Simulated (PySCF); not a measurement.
Geometry relaxation of C8H20Ge

- system: C8H20Ge (tetraethylgermane)
- method: PBE0-D3(BJ)/def2-SVP geometry optimisation, gas phase (PySCF 2.14.0)

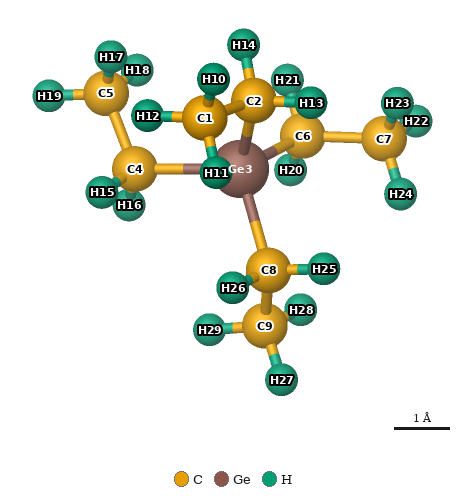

**Figure 1.** The starting structure (ball-and-stick view, seen at a tilt; atoms are numbered from 1 in the order of the input). Sticks mark near contacts. Bond lengths as drawn: C–C 1.52 Å, C–Ge 2.01 Å and C–H 1.09 Å.

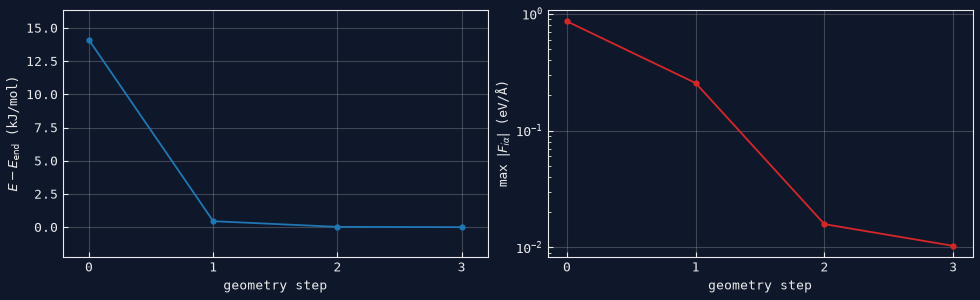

**Figure 2.** Progress of the relaxation, step by step (steps are counted from 0).

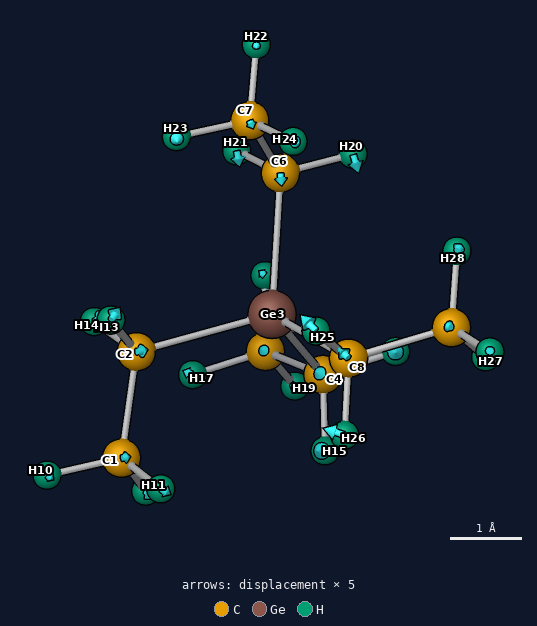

**Figure 3.** The starting structure with the displacements as teal arrows, magnified 5 times (ball-and-stick view, seen at a tilt). The two geometries are laid on each other by the best rigid fit. H25 moves most after the best rigid fit: 0.074 Å. Largest moves by element: H 0.074 Å, C 0.048 Å, Ge 0.004 Å. Among the contacts that change: C2–Ge3 2.010 → 1.968 Å, C1–H10 1.089 → 1.102 Å. After 3 geometry steps the energy has fallen by 14.1 kJ/mol. The largest force component goes from 0.86 to 0.01 eV/Å. (Atoms are counted from 1 in the order of the input.)

The input and output of the run follow.

Input:
```
{"job": {"xc": "PBE0", "basis": "def2-SVP", "d3": "d3bj", "grid": 1, "kind": "geom"}, "charge": 0, "multiplicity": 1}
C     -1.529579    -2.391869     0.845764
C     -1.015210    -1.060523     1.373359
Ge    -0.001072     0.002745     0.001129
C     -1.146767     0.302953    -1.622905
C     -2.472048     0.981398    -1.309782
C      0.508346     1.782495     0.785458
C      1.457320     1.669378     1.969454
C      1.648539    -1.014566    -0.532371
C      2.539144    -0.252816    -1.502661
H     -2.084806    -2.926350     1.615798
H     -0.702259    -3.020772     0.523991
H     -2.189582    -2.238693    -0.005516
H     -0.364593    -1.236316     2.230646
H     -1.852016    -0.458881     1.730116
H     -1.330522    -0.659748    -2.101065
H     -0.588372     0.908158    -2.337350
H     -3.051117     0.387019    -0.606390
H     -2.305009     1.961161    -0.867633
H     -3.064666     1.112295    -2.214347
H      0.966663     2.388780     0.003073
H     -0.399273     2.301228     1.095416
H      1.718363     2.654593     2.354224
H      0.997223     1.100868     2.774935
H      2.374895     1.162468     1.678294
H      2.211861    -1.260983     0.368461
H      1.344864    -1.959952    -0.982880
H      3.426609    -0.832844    -1.752800
H      2.860495     0.691592    -1.068497
H      2.002756    -0.036913    -2.424201
```

The first line tells a small driver script what to run in PySCF; the rest is the geometry in Å.

Launched with:
```bash
OMP_NUM_THREADS=1 python <driver script> task.json out
```

Output:
```
step   0  E = -2392.79317214  max force = 0.016735
step   1  E = -2392.79836770  max force = 0.004956
step   2  E = -2392.79852960  max force = 0.000308
step   3  E = -2392.79853822  max force = 0.000201
optimisation converged
```

Trajectory as extended XYZ (Å, eV, eV/Å), 4 frames, from step=0 to step=3:
```
29
Properties=species:S:1:pos:R:3:forces:R:3 step=0 energy=-65111.21867
C    -1.5296   -2.3919    0.8458    0.2248   0.5279   0.1572
C    -1.0152   -1.0605    1.3734    0.2767   0.1322  -0.8073
Ge   -0.0011    0.0027    0.0011   -0.0069   0.0012   0.0017
C    -1.1468    0.3029   -1.6229    0.1313   0.0079   0.8593
C    -2.4720    0.9814   -1.3098    0.5285  -0.2550  -0.0714
C     0.5083    1.7825    0.7855    0.0795  -0.8605  -0.0503
C     1.4573    1.6694    1.9694   -0.3711  -0.0101  -0.4593
C     1.6485   -1.0146   -0.5324   -0.4856   0.7148   0.0052
C     2.5391   -0.2528   -1.5027   -0.3845  -0.2547   0.3731
H    -2.0848   -2.9263    1.6158   -0.2343  -0.2952   0.2300
H    -0.7023   -3.0208    0.5240    0.2685  -0.3660  -0.1768
H    -2.1896   -2.2387   -0.0055   -0.3060  -0.0638  -0.3768
H    -0.3646   -1.2363    2.2306    0.3003   0.0726   0.3188
H    -1.8520   -0.4589    1.7301   -0.2511   0.3300   0.1470
H    -1.3305   -0.6597   -2.1011    0.0434  -0.4070  -0.1724
H    -0.5884    0.9082   -2.3373    0.3429   0.1610  -0.2504
H    -3.0511    0.3870   -0.6064   -0.3525  -0.1733   0.3027
H    -2.3050    1.9612   -0.8676   -0.0602   0.4408   0.2031
H    -3.0647    1.1123   -2.2144   -0.3168   0.1021  -0.2988
H     0.9667    2.3888    0.0031    0.0908   0.1961  -0.3777
H    -0.3993    2.3012    1.0954   -0.4219   0.1529  -0.0054
H     1.7184    2.6546    2.3542    0.1680   0.3392   0.2285
H     0.9972    1.1009    2.7749   -0.0834  -0.2333   0.4159
H     2.3749    1.1625    1.6783    0.4487  -0.1994   0.0009
H     2.2119   -1.2610    0.3685    0.1156  -0.1250   0.4055
H     1.3449   -1.9600   -0.9829   -0.2219  -0.3830  -0.0712
H     3.4266   -0.8328   -1.7528    0.3865  -0.1483  -0.1679
H     2.8605    0.6916   -1.0685    0.2132   0.4357   0.0801
H     2.0028   -0.0369   -2.4242   -0.1225   0.1601  -0.4435
29
Properties=species:S:1:pos:R:3:forces:R:3 step=1 energy=-65111.36005
C    -1.5364   -2.3786    0.7769   -0.0077  -0.0481  -0.0340
C    -1.0201   -1.0477    1.3080   -0.0575  -0.0398   0.2438
Ge   -0.0026    0.0020    0.0023    0.0027   0.0000   0.0020
C    -1.1274    0.3096   -1.5728   -0.0253   0.0055  -0.2548
C    -2.4558    0.9901   -1.2683   -0.0444   0.0273   0.0336
C     0.5213    1.7187    0.7903   -0.0453   0.2530   0.0144
C     1.4723    1.6036    1.9745    0.0321  -0.0236   0.0444
C     1.6164   -0.9723   -0.5187    0.1277  -0.2225  -0.0094
C     2.5135   -0.2157   -1.4897    0.0182   0.0438  -0.0380
H    -2.1028   -2.9368    1.5416    0.0163   0.0127  -0.0308
H    -0.7122   -3.0312    0.4435   -0.0292   0.0139   0.0034
H    -2.2078   -2.2398   -0.0871    0.0190  -0.0091   0.0205
H    -0.3759   -1.2139    2.1908   -0.0241   0.0179  -0.0598
H    -1.8607   -0.4278    1.6700    0.0542  -0.0091  -0.0438
H    -1.3012   -0.6647   -2.0654    0.0251   0.0392   0.0522
H    -0.5500    0.9084   -2.3007   -0.0149  -0.0331   0.0587
H    -3.0621    0.3999   -0.5606    0.0105   0.0229  -0.0211
H    -2.3093    1.9849   -0.8154   -0.0121  -0.0279  -0.0085
H    -3.0656    1.1337   -2.1764    0.0164  -0.0006   0.0305
H     0.9752    2.3365   -0.0062   -0.0267  -0.0592   0.0247
H    -0.3981    2.2543    1.0899    0.0419  -0.0468  -0.0234
H     1.7455    2.5916    2.3825   -0.0058  -0.0357  -0.0071
H     1.0265    1.0239    2.8000    0.0213   0.0120  -0.0194
H     2.4115    1.0973    1.6951   -0.0238   0.0141   0.0142
H     2.1760   -1.2279    0.3997   -0.0541   0.0337  -0.0315
H     1.3114   -1.9404   -0.9565   -0.0036   0.0613   0.0274
H     3.4154   -0.7927   -1.7558   -0.0271   0.0214   0.0050
H     2.8554    0.7432   -1.0651   -0.0051  -0.0247  -0.0176
H     1.9884    0.0175   -2.4312    0.0216   0.0015   0.0244
29
Properties=species:S:1:pos:R:3:forces:R:3 step=2 energy=-65111.36446
C    -1.5296   -2.3828    0.7838   -0.0086  -0.0154  -0.0016
C    -1.0167   -1.0521    1.3206   -0.0029   0.0139  -0.0068
Ge   -0.0020    0.0016    0.0028   -0.0007  -0.0021  -0.0004
C    -1.1163    0.3030   -1.5922    0.0017  -0.0088   0.0101
C    -2.4449    0.9868   -1.2920   -0.0158   0.0063   0.0032
C     0.4979    1.7356    0.7905    0.0107  -0.0079  -0.0113
C     1.4453    1.6225    1.9790    0.0127   0.0010   0.0119
C     1.6258   -0.9812   -0.5086   -0.0086   0.0069   0.0072
C     2.5232   -0.2228   -1.4791    0.0117   0.0060  -0.0114
H    -2.0956   -2.9456    1.5446    0.0056   0.0029  -0.0107
H    -0.7050   -3.0328    0.4483   -0.0072   0.0081   0.0017
H    -2.2002   -2.2426   -0.0800    0.0084  -0.0004   0.0090
H    -0.3673   -1.2142    2.1977    0.0027   0.0030  -0.0052
H    -1.8549   -0.4298    1.6780    0.0026  -0.0015  -0.0051
H    -1.2847   -0.6739   -2.0767    0.0015   0.0010   0.0056
H    -0.5293    0.8986   -2.3117    0.0043  -0.0016   0.0086
H    -3.0556    0.3978   -0.5880    0.0055   0.0067  -0.0100
H    -2.2986    1.9800   -0.8369   -0.0011  -0.0110  -0.0042
H    -3.0511    1.1337   -2.2013    0.0063   0.0005   0.0087
H     0.9499    2.3498   -0.0071    0.0000  -0.0044   0.0015
H    -0.4290    2.2573    1.0833   -0.0023  -0.0098  -0.0038
H     1.7128    2.6095    2.3914   -0.0042  -0.0105  -0.0008
H     1.0007    1.0382    2.8011    0.0041   0.0035  -0.0098
H     2.3876    1.1218    1.7021   -0.0104   0.0082   0.0042
H     2.1764   -1.2292    0.4150   -0.0051   0.0051  -0.0009
H     1.3162   -1.9469   -0.9430   -0.0041   0.0049   0.0017
H     3.4244   -0.7989   -1.7470   -0.0086   0.0077   0.0014
H     2.8660    0.7347   -1.0535   -0.0037  -0.0112  -0.0032
H     1.9990    0.0131   -2.4196    0.0056  -0.0012   0.0103
29
Properties=species:S:1:pos:R:3:forces:R:3 step=3 energy=-65111.36469
C    -1.5409   -2.3769    0.7761    0.0011   0.0024   0.0034
C    -1.0285   -1.0468    1.3159    0.0103  -0.0016  -0.0066
Ge   -0.0023    0.0019    0.0040   -0.0002   0.0015  -0.0005
C    -1.1128    0.3105   -1.5912   -0.0020   0.0002   0.0082
C    -2.4409    0.9968   -1.2934    0.0033  -0.0028  -0.0003
C     0.5099    1.7310    0.7934   -0.0056  -0.0095   0.0009
C     1.4554    1.6133    1.9831   -0.0026   0.0021  -0.0028
C     1.6209   -0.9875   -0.5056   -0.0015   0.0079  -0.0025
C     2.5216   -0.2315   -1.4755   -0.0031  -0.0013   0.0021
H    -2.1084   -2.9409    1.5343   -0.0017  -0.0013  -0.0002
H    -0.7158   -3.0259    0.4413    0.0006  -0.0001  -0.0006
H    -2.2092   -2.2349   -0.0887    0.0003   0.0013  -0.0019
H    -0.3841   -1.2098    2.1962    0.0000  -0.0015   0.0042
H    -1.8672   -0.4224    1.6676   -0.0033   0.0032  -0.0003
H    -1.2819   -0.6654   -2.0772   -0.0009  -0.0023  -0.0019
H    -0.5221    0.9059   -2.3075    0.0024   0.0012  -0.0012
H    -3.0548    0.4076   -0.5929   -0.0016  -0.0004  -0.0009
H    -2.2938    1.9881   -0.8356    0.0007   0.0010   0.0013
H    -3.0439    1.1471   -2.2038    0.0005   0.0020  -0.0018
H     0.9649    2.3431   -0.0037    0.0025   0.0022  -0.0024
H    -0.4155    2.2555    1.0853   -0.0007   0.0031   0.0007
H     1.7210    2.5985    2.4001   -0.0004   0.0000   0.0024
H     1.0099    1.0253    2.8016   -0.0008  -0.0022   0.0000
H     2.3983    1.1149    1.7058    0.0011  -0.0004  -0.0008
H     2.1694   -1.2358    0.4189    0.0009  -0.0008   0.0030
H     1.3086   -1.9521   -0.9397   -0.0018  -0.0030  -0.0015
H     3.4213   -0.8094   -1.7429    0.0013  -0.0018  -0.0001
H     2.8662    0.7246   -1.0492    0.0012   0.0002   0.0008
H     1.9987    0.0062   -2.4158    0.0003   0.0008  -0.0006
```

Key numbers:

```tsv
quantity	value
outcome	converged
total energy	−2392.798538 hartree
dipole moment	0.00 D
point group	S4
hardware	1 CPU thread, shared host
wall time	2.9 min
peak memory	1.6 GiB
```
